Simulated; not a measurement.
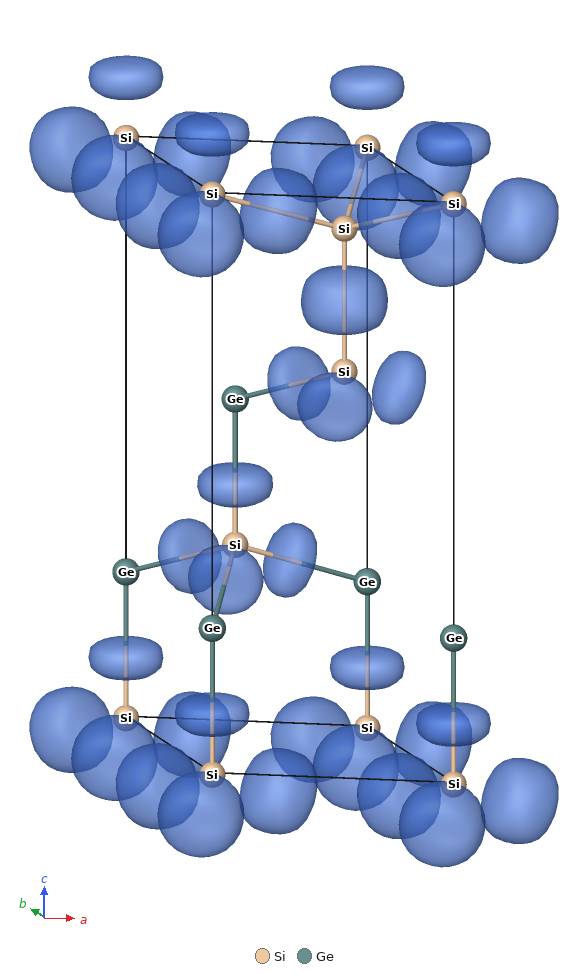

*Si$_{2}$Ge. Isosurface of the ELF at 0.8 (blue), seen slightly off an axis. Only the valence region is drawn (cores and ρ < 0.01 e/Å³ removed). Sticks mark near contacts.*

Space group P3m1; started from the ordered alloy on diamond lattice prototype, which need not be the ambient phase.

Method: DFT, PBE with spin-orbit coupling, plane waves, PAW.

Core electrons are frozen (PAW), and the valence fields are smoothed inside the atomic spheres.

Identify the bonds, lone pairs and shells in this picture.

At this value the surface marks out eight regions between bonded Ge–Si atoms (shared pairs) and four regions between bonded Si–Si atoms (shared pairs), counted in one cell of 6 atoms. Any copies at cell faces, edges or corners count once.

Values along some short contacts:
Si–Si (2.35 Å): the ELF peaks at about 0.95 between the atoms: localised, covalent bonding. Si–Ge (2.39 Å): the ELF peaks at about 0.95 between the atoms: a covalent bond.

Timing: the run behind this (6 atoms in its input) needed 63 s on 4 threads of Arm Neoverse V1, with a peak memory of 1.4 GiB. Command: `dft run input.yaml --threads 4 --pin off --max-ram 6451MiB --backend cpu --events-out ev --progress --plain --runs-dir out`. The host was shared with other jobs. The program was a development build.
